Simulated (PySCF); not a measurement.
C6H18N2Si (SMILES [H][Si]([H])(NC(C)C)NC(C)C)

```yaml
atoms:
  - { symbol: Si, position_ang: [0.2713, -0.0054, 0.1671] }
  - { symbol: H, position_ang: [0.3995, 0.2353, 1.6416] }
  - { symbol: H, position_ang: [1.6641, -0.2467, -0.3346] }
  - { symbol: N, position_ang: [-0.4169, 1.2750, -0.7809] }
  - { symbol: C, position_ang: [0.1570, 2.5446, -1.1958] }
  - { symbol: C, position_ang: [1.6080, 2.3907, -1.6267] }
  - { symbol: C, position_ang: [0.0116, 3.6253, -0.1257] }
  - { symbol: H, position_ang: [-1.4233, 1.3390, -0.6510] }
  - { symbol: H, position_ang: [-0.4065, 2.8818, -2.0871] }
  - { symbol: H, position_ang: [2.2573, 2.1345, -0.7740] }
  - { symbol: H, position_ang: [1.9811, 3.3326, -2.0555] }
  - { symbol: H, position_ang: [1.7125, 1.5976, -2.3814] }
  - { symbol: H, position_ang: [0.5850, 3.3548, 0.7762] }
  - { symbol: H, position_ang: [0.3759, 4.6015, -0.4841] }
  - { symbol: H, position_ang: [-1.0420, 3.7462, 0.1714] }
  - { symbol: N, position_ang: [-0.8761, -1.2879, -0.0584] }
  - { symbol: C, position_ang: [-1.0152, -2.5508, 0.6498] }
  - { symbol: C, position_ang: [-0.8223, -2.3801, 2.1490] }
  - { symbol: C, position_ang: [-0.0893, -3.6316, 0.0943] }
  - { symbol: H, position_ang: [-1.1724, -1.3649, -1.0280] }
  - { symbol: H, position_ang: [-2.0565, -2.8947, 0.4993] }
  - { symbol: H, position_ang: [0.2182, -2.1146, 2.3957] }
  - { symbol: H, position_ang: [-1.0574, -3.3187, 2.6728] }
  - { symbol: H, position_ang: [-1.4757, -1.5878, 2.5429] }
  - { symbol: H, position_ang: [0.9658, -3.3529, 0.2506] }
  - { symbol: H, position_ang: [-0.2633, -4.6047, 0.5813] }
  - { symbol: H, position_ang: [-0.2431, -3.7637, -0.9882] }
```

Geometry: PBE0-D3(BJ)/def2-SVP.

All numbers below come from PySCF 2.14.0, PBE0/pcSseg-1, SCF density, gas phase, non-relativistic.

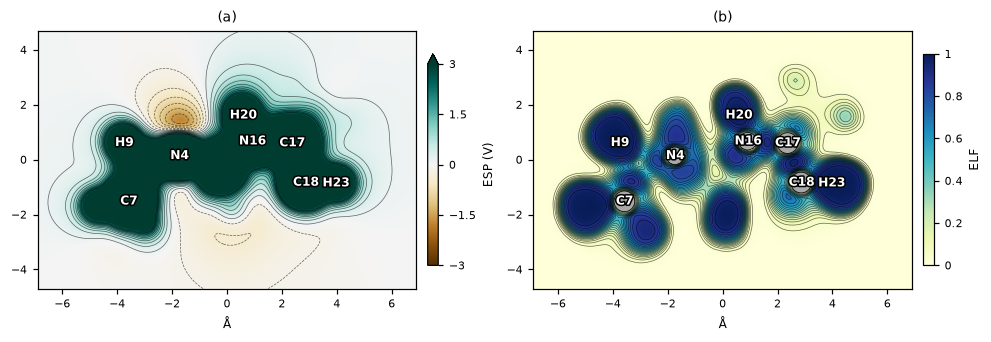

Figure 1. (a) molecular electrostatic potential; (b) electron localisation function on the plane of atoms N16, C17 and C18. Grey discs cover the atomic cores in the ELF map.

Describe what can be read from this map.

- The section cuts through N, C and H sites.
- C–N (1.45 Å): the ELF peaks at about 0.90 between the atoms, as expected for a covalent bond.
- C–C (1.52 Å): the ELF peaks at about 0.95 between the atoms: a shared electron pair.
- N–H (1.02 Å): the ELF climbs to about 1 towards the hydrogen, as it does in any bond to H: an ordinary covalent bond to hydrogen.
- C–H (1.10 Å): the ELF climbs to about 1 towards the hydrogen (an ordinary covalent bond to hydrogen).
- The ELF also peaks beside N4, away from the bonds: lone-pair regions.
- In this plane, outside the dense part of the molecule, the potential is most negative (−1.7 V) near N4 and N16.

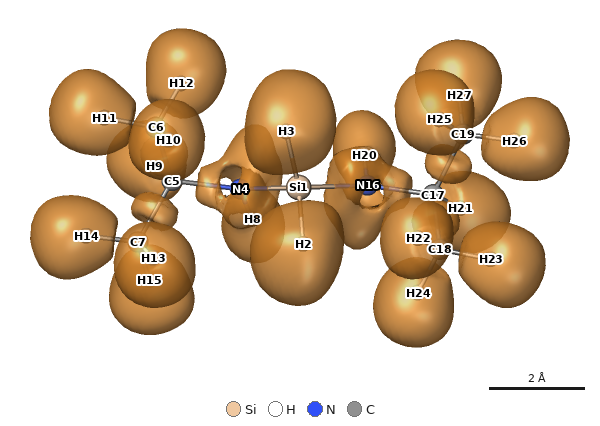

Figure 2. Isosurface of the ELF at 0.75 (orange), seen at a tilt. Only the valence region is drawn (cores and ρ < 0.01 e/Å³ removed).

Describe the localisation domains.

The surface consists of four regions between bonded C–C atoms (shared pairs), 16 regions around hydrogen nuclei and two joined regions spread over several atoms (H, N), in which their bonds and any lone pairs are merged.

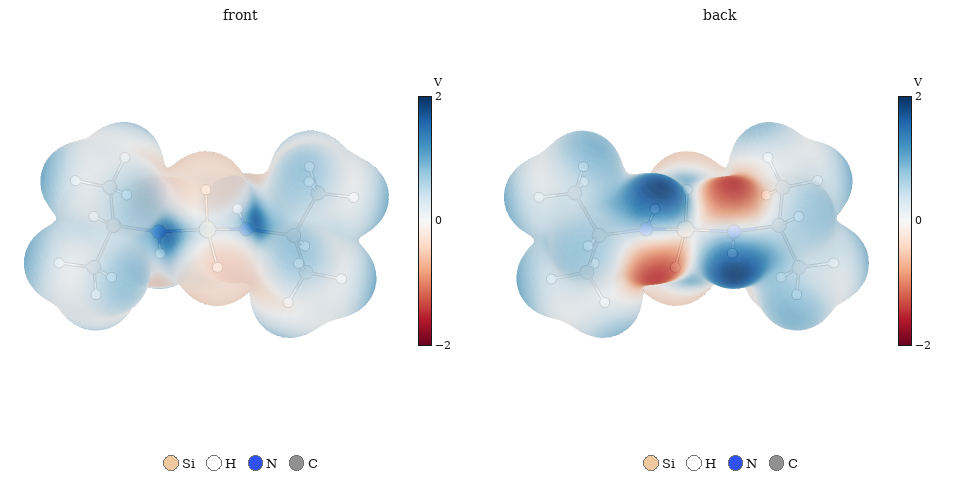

Figure 3. The molecular electrostatic potential painted on the density surface at 0.004 e/bohr³, seen from the front and from behind; red is negative and blue positive.

Which sites attract a positive test charge, and which a negative one?

A positive charge is drawn to the negative regions and a negative charge to the positive ones. The most negative region (about −1.4 V) lies over N4 and N16, the most positive (about +1.8 V) over H8 and H20.

Timing: the PBE0/pcSseg-1 NMR shielding run behind this (27 atoms in its input) took 2.1 min on one thread of Intel Xeon at 2.7 GHz, with a peak memory of 1.3 GiB. The host was shared with other jobs.
